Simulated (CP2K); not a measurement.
# AM1 run of SiH3 (SMILES [SiH3])

What is the energy change on altering one bond length of SiH3 at AM1? 

The calculation is run with CP2K 2026.2.

1 further run of the same task is left out (it didn't finish).

## Step 1: The system as given

SiH3: 4 atoms, total charge 0, spin state doublet. SMILES: `[SiH3]`. The coordinates come from a PBE0-D4/def2-TZVP relaxation.

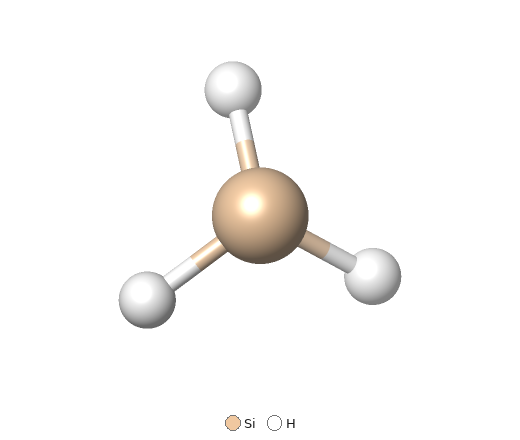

Viewed from a chosen angle; silicon light orange, hydrogen white.

## Step 2: The energy at AM1

Input file qs.inp:

```
&FORCE_EVAL
  METHOD Quickstep
  &DFT
    MULTIPLICITY 2
    UNRESTRICTED_KOHN_SHAM T
    &QS
      METHOD AM1
      EPS_DEFAULT 1.0E-10
      &SE
        &COULOMB
          CUTOFF [angstrom] 50
          RC_RANGE [angstrom] 0
        &END
        &EXCHANGE
          CUTOFF [angstrom] 50
          RC_RANGE [angstrom] 0
        &END
      &END
    &END
    # no periodic images
    &POISSON
      PERIODIC NONE
      POISSON_SOLVER ANALYTIC
    &END
    # self-consistent field
    &SCF
      SCF_GUESS ATOMIC
      EPS_SCF 1.0E-07
      MAX_SCF 50
      &OT
        MINIMIZER CG
        PRECONDITIONER FULL_SINGLE_INVERSE
      &END
      &OUTER_SCF
        EPS_SCF 1.0E-07
        MAX_SCF 10
      &END
    &END
    &PRINT
      &MOMENTS
        PERIODIC F
        REFERENCE COM
        MAX_MOMENT 1
      &END
      &MO_CUBES
        NLUMO 1
        NHOMO -1
        WRITE_CUBE F
      &END
      &HIRSHFELD OFF
      &END
    &END
  &END
  &SUBSYS
    &CELL
      ABC 13.2 14.2 14.1
      PERIODIC NONE
    &END
    &COORD
      UNIT bohr
      Si     0.5551637    -0.0508336    -0.3099718
      H      1.0566404     1.2572348     2.1238632
      H     -0.4233742    -2.6487346     0.1136292
      H     -1.1884299     1.4423335    -1.9275017
    &END
    &TOPOLOGY
      &CENTER_COORDINATES
      &END
    &END
  &END
&END

&GLOBAL
  PROJECT_NAME qs
  RUN_TYPE ENERGY
  PRINT_LEVEL MEDIUM
&END
```

The run is started by

```bash
$ OMP_NUM_THREADS=1 cp2k.psmp -i qs.inp > qs.out 2>&1
```

Log, cut to the lines that bear on the results:

```text
CP2K| version string:                                       CP2K version 2026.2
[...]
 GLOBAL| Method name                                                        CP2K
[...]
 GLOBAL| Run type                                                         ENERGY
[...]
                             - Atoms:                                          4
[...]
                             - Spherical basis functions:                      7
[...]
 Number of electrons:                                                          4
[...]
     1 OT CG       0.80E-01    0.0     0.11514588        -3.8698189390 -3.87E+00
[...]
    31 OT CG       0.80E+00    0.0     0.00000009        -4.5416179099 -4.58E-13
  *** SCF run converged in    31 steps ***
  Core-core repulsion energy [eV]:                            108.84134882119261
  Core Hamiltonian energy [eV]:                              -164.25876997326125
  Two-electron integral energy [eV]:                         -136.33257425004325
  Electronic energy [eV]:                                    -232.42505709828285
  Total energy [eV]:                                         -123.58370827709027
  Atomic reference energy [eV]:                               124.66932702632670
  Heat of formation [kcal/mol]:                                25.03496507748880
[...]
 SE_DIPOLE| Moment [Debye]         -0.23290978       0.02132850       0.13005397
 SE_DIPOLE| Derivative [a.u.]       0.00000000       0.00000000       0.00000000
 *** WARNING in qs_scf_post_se.F:140 :: Printing of MO cube files not ***
 *** implemented for Semi-Empirical method.                           ***
 ENERGY| Total FORCE_EVAL ( QS ) energy [hartree]             -4.541617909936399
[...]
```

Wall time 0.6 s (1 thread of Arm Neoverse V2, shared host).

## Step 3: The distorted shape, same level

Input file qs.inp:

```
&GLOBAL
    PROJECT_NAME qs
    RUN_TYPE ENERGY
    PRINT_LEVEL MEDIUM
&END GLOBAL

&FORCE_EVAL
    METHOD QS
    &DFT
        MULTIPLICITY 2
        LSD T
        &QS
            METHOD AM1
            EPS_DEFAULT 1.0E-10
            &SE
                &COULOMB
                    CUTOFF [angstrom] 50
                    RC_RANGE [angstrom] 0
                &END COULOMB
                &EXCHANGE
                    CUTOFF [angstrom] 50
                    RC_RANGE [angstrom] 0
                &END EXCHANGE
            &END SE
        &END QS
        # isolated system
        &POISSON
            PERIODIC NONE
            POISSON_SOLVER ANALYTIC
        &END POISSON
        # self-consistent field
        &SCF
            SCF_GUESS ATOMIC
            EPS_SCF 1.0E-07
            MAX_SCF 50
            &OT
                MINIMIZER CG
                PRECONDITIONER FULL_SINGLE_INVERSE
            &END OT
            &OUTER_SCF
                EPS_SCF 1.0E-07
                MAX_SCF 10
            &END OUTER_SCF
        &END SCF
        &PRINT
            &MOMENTS
                PERIODIC F
                REFERENCE COM
                MAX_MOMENT 1
            &END MOMENTS
            &MO_CUBES
                NLUMO 1
                NHOMO -1
                WRITE_CUBE F
            &END MO_CUBES
            &HIRSHFELD OFF
            &END HIRSHFELD
        &END PRINT
    &END DFT
    &SUBSYS
        # vacuum box
        &CELL
            ABC 13.2 14.6 14.1
            PERIODIC NONE
        &END CELL
        &COORD
            UNIT bohr
            Si     0.8487554     0.7286141    -0.4370653
            H      1.3502320     2.0366826     1.9967697
            H     -0.4233742    -2.6487346     0.1136292
            H     -0.8948382     2.2217812    -2.0545953
        &END COORD
        &TOPOLOGY
            &CENTER_COORDINATES
            &END CENTER_COORDINATES
        &END TOPOLOGY
    &END SUBSYS
&END FORCE_EVAL
```

The run is started by

```bash
$ OMP_NUM_THREADS=1 cp2k.psmp qs.inp > qs.out
```

Log, cut to the lines that bear on the results:

```text
CP2K| version string:                                       CP2K version 2026.2
[...]
 GLOBAL| Method name                                                        CP2K
[...]
 GLOBAL| Run type                                                         ENERGY
[...]
                             - Atoms:                                          4
[...]
                             - Spherical basis functions:                      7
[...]
 Number of electrons:                                                          4
[...]
     1 OT CG       0.80E-01    0.0     0.10965992        -3.9369443849 -3.94E+00
[...]
    38 OT CG       0.13E+01    0.0     0.00000008        -4.4977039747 -4.02E-13
  *** SCF run converged in    38 steps ***
  Core-core repulsion energy [eV]:                            101.97568274128643
  Core Hamiltonian energy [eV]:                              -164.48068111548167
  Two-electron integral energy [eV]:                         -119.76750190762444
  Electronic energy [eV]:                                    -224.36443206929388
  Total energy [eV]:                                         -122.38874932800746
  Atomic reference energy [eV]:                               124.66932702632670
  Heat of formation [kcal/mol]:                                52.59137526325782
[...]
 SE_DIPOLE| Moment [Debye]         -0.19348115       0.13751408       0.11350507
 SE_DIPOLE| Derivative [a.u.]       0.00000000       0.00000000       0.00000000
 *** WARNING in qs_scf_post_se.F:140 :: Printing of MO cube files not ***
 *** implemented for Semi-Empirical method.                           ***
 ENERGY| Total FORCE_EVAL ( QS ) energy [hartree]             -4.497703974673790
[...]
```

It took 0.7 s on 1 thread of Arm Neoverse V2, shared host.

## Step 4: What came out

At AM1:

| quantity | value |
| --- | --- |
| first shape: total energy | -4.54162 Eh |
| first shape: dipole moment | 0.27 D |
| first shape: heat of formation | 25.0 kcal/mol |
| distorted shape: total energy | -4.49770 Eh |
| distorted shape: dipole moment | 0.26 D |
| distorted shape: heat of formation | 52.6 kcal/mol |
| energy change with the Si1–H3 bond stretched from 1.486 to 1.932 Å | 1.195 eV |

With the Si1–H3 bond stretched from 1.486 to 1.932 Å the energy rises by 1.19 eV (115 kJ/mol). The first shape isn't relaxed at this level, so the change isn't measured from a minimum.
